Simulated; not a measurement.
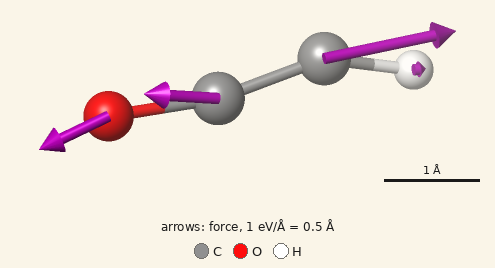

Starting geometry of C2HO (charge −1) with the computed forces as purple arrows. The picture is a ball-and-stick view, seen at a tilt.

The run was meant to prepare an end point of a later path (hydrogen shift) calculation, from a guessed geometry; whether the relaxed structure still is that end point isn't judged here.

Theory: RKS PBE0-D4/6-31G. (no spin polarisation; force threshold 0.02 eV/Å; at most 50 steps)

Is this structure relaxed? If not, where do the atoms go?

Answer. It isn't relaxed: the largest force vector, on a C atom, is 2.99 eV/Å. The final displacements follow the starting forces only in part (cosine between the two patterns 0.32). Over 9 accepted moves (10 points after the start) the energy falls by 2.47 kcal/mol. The largest force component goes from 2.6 to 0.0042 eV/Å. The line search rejected the trial step at point 4 of the run, counted from 0. The largest move after the best rigid fit is that of a C atom, 0.12 Å. Largest moves by element: C 0.12 Å, H 0.08 Å, O 0.05 Å. Some distances before and after: C–O 1.238 → 1.261 Å, C–C 1.224 → 1.244 Å. Bond angles that change, for instance: C–C–H 150.7° → 168.4°, C–C–O 167.3° → 177.7°. The run took 7.8 s on 1 thread of Arm Neoverse V1 (shared host), peak memory 0.094 GiB.

Limits of the set-up: the basis has no diffuse functions, which an anion needs.
